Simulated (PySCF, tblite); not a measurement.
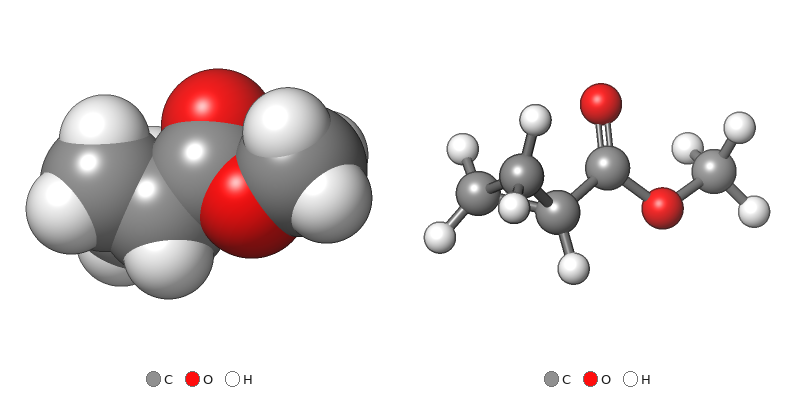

Two views of one molecule.

Computed geometry: GFN2-xTB optimisation. A GFN2-xTB frequency run at this geometry shows a minimum.

What does the picture show?

Formula C5H8O2. Its SMILES string is `COC(=O)C1CC1`. Independent rings (smallest set): 1 of 3 members. Among its groups: ester. This geometry has Cs symmetry. Coordination, clear cases only: 1 C tetrahedral; 1 O bent; 1 C trigonal planar.

More results for the same structure follow; atom numbers are the same in all pictures, views and colours differ.

Charges

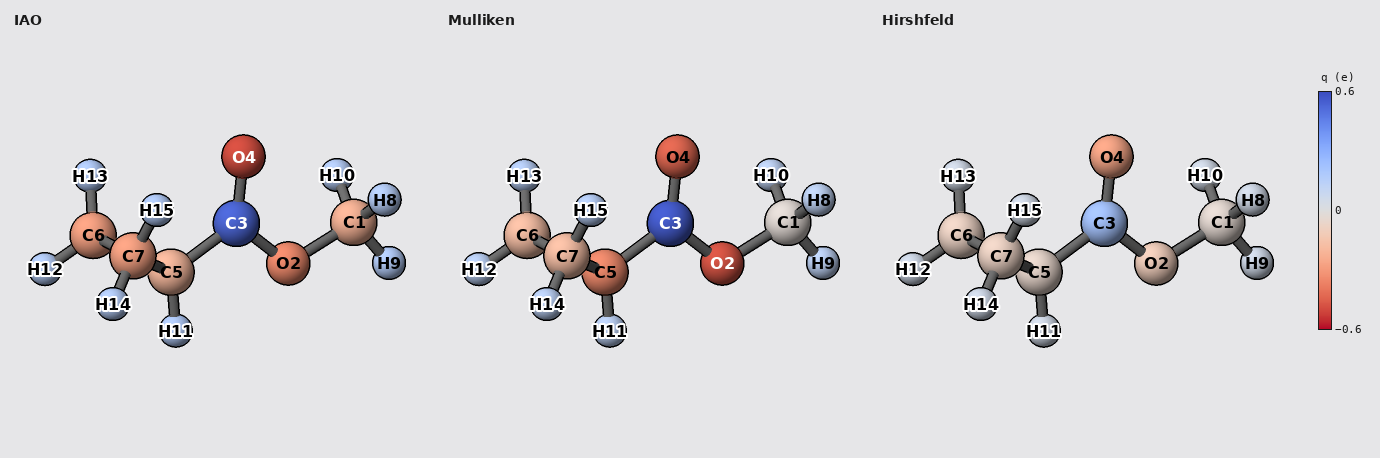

Atomic charges of one calculation by 3 schemes, on one colour scale. A GFN2-xTB frequency run at this geometry shows a minimum. Level of theory: PBE0/pcSseg-1 (PySCF 2.14.0).

On which atom do the schemes disagree most?

On O2 (from −0.47 to −0.10 e).

List the charges (e), one line for each set of equivalent atoms.

```json
{"atom": "C1", "IAO": "−0.21", "Mulliken": "−0.03", "Hirshfeld": "−0.04"}
{"atom": "O2", "IAO": "−0.34", "Mulliken": "−0.47", "Hirshfeld": "−0.10"}
{"atom": "C3", "IAO": "0.52", "Mulliken": "0.55", "Hirshfeld": "0.21"}
{"atom": "O4", "IAO": "−0.49", "Mulliken": "−0.43", "Hirshfeld": "−0.26"}
{"atom": "C5", "IAO": "−0.20", "Mulliken": "−0.34", "Hirshfeld": "−0.06"}
{"atom": "C6, C7", "IAO": "−0.28", "Mulliken": "−0.17", "Hirshfeld": "−0.08"}
{"atom": "H8, H10", "IAO": "0.15", "Mulliken": "0.12", "Hirshfeld": "0.05"}
{"atom": "H9", "IAO": "0.16", "Mulliken": "0.13", "Hirshfeld": "0.05"}
{"atom": "H11", "IAO": "0.16", "Mulliken": "0.13", "Hirshfeld": "0.05"}
{"atom": "H12, H14", "IAO": "0.16", "Mulliken": "0.14", "Hirshfeld": "0.05"}
{"atom": "H13, H15", "IAO": "0.16", "Mulliken": "0.15", "Hirshfeld": "0.05"}
```

Quadrupole coupling

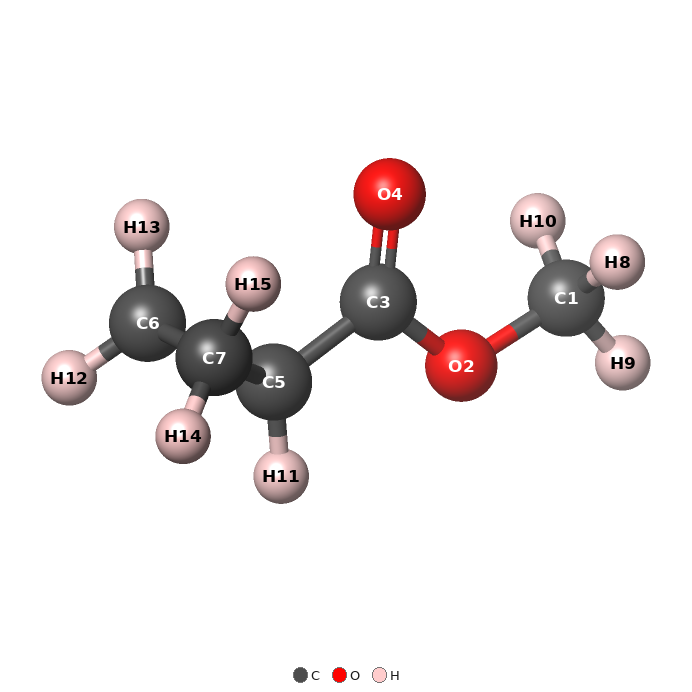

A GFN2-xTB frequency run at this geometry shows a minimum. Electric field gradients from the ground-state density, PBE0/pcSseg-1 (PySCF 2.14.0), non-relativistic apart from any core potentials.

Give the largest field-gradient component, the quadrupole coupling constant and the asymmetry for 17O at O2 (Q = −25.6 mb), 17O at O4 (Q = −25.6 mb), 2H at H8 (Q = 2.86 mb), 2H at H9 (Q = 2.86 mb).

```json
{"atom": "O2", "V_zz (a.u.)": "1.724", "e²qQ/h (MHz)": "−10.37", "η": "0.40"}
{"atom": "O4", "V_zz (a.u.)": "−1.514", "e²qQ/h (MHz)": "9.11", "η": "0.09"}
{"atom": "H8", "V_zz (a.u.)": "0.296", "e²qQ/h (MHz)": "0.199", "η": "0.10"}
{"atom": "H9", "V_zz (a.u.)": "0.307", "e²qQ/h (MHz)": "0.207", "η": "0.07"}
```

Dipole moment

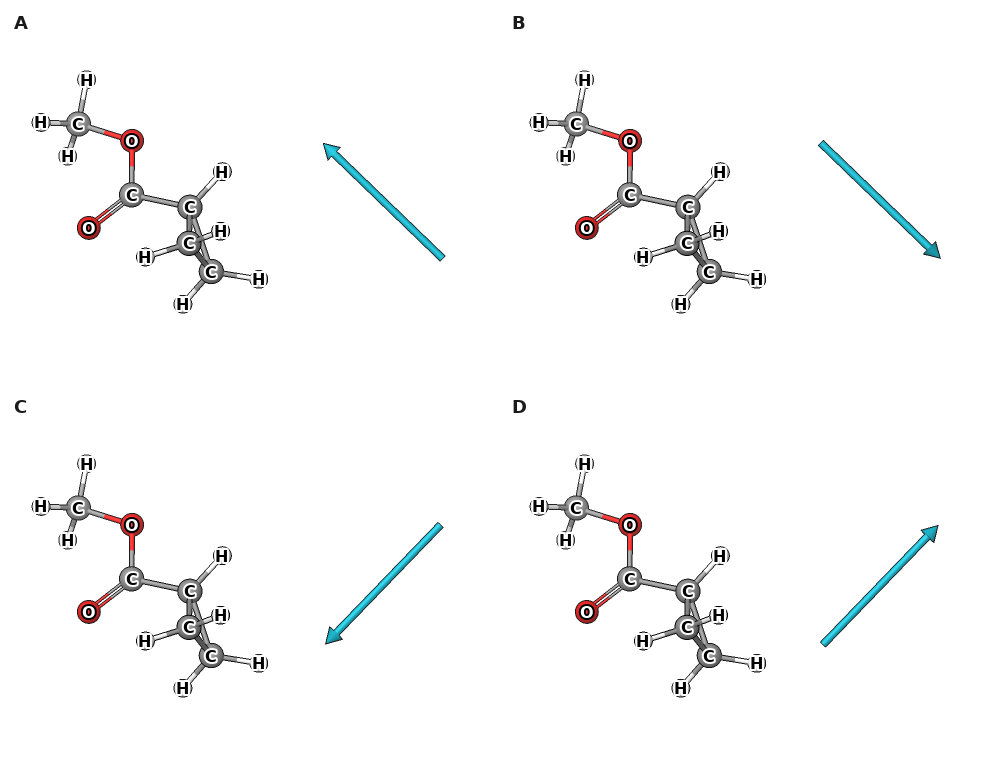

The same molecule four times, each with an arrow. A GFN2-xTB frequency run at this geometry shows a minimum. Level of theory: PBE0/pcSseg-1, gas phase (PySCF 2.14.0).

Which arrow points along the dipole moment, from the negative to the positive end?

D. The dipole moment is 1.64 D.

Mulliken values depend strongly on the basis set and can even reverse the polarity of a bond.

Timing: one of the runs behind this, the PBE0/pcSseg-1 NMR shielding run (15 atoms in its input), took 40 s (wall time) on one thread (processor not recorded).
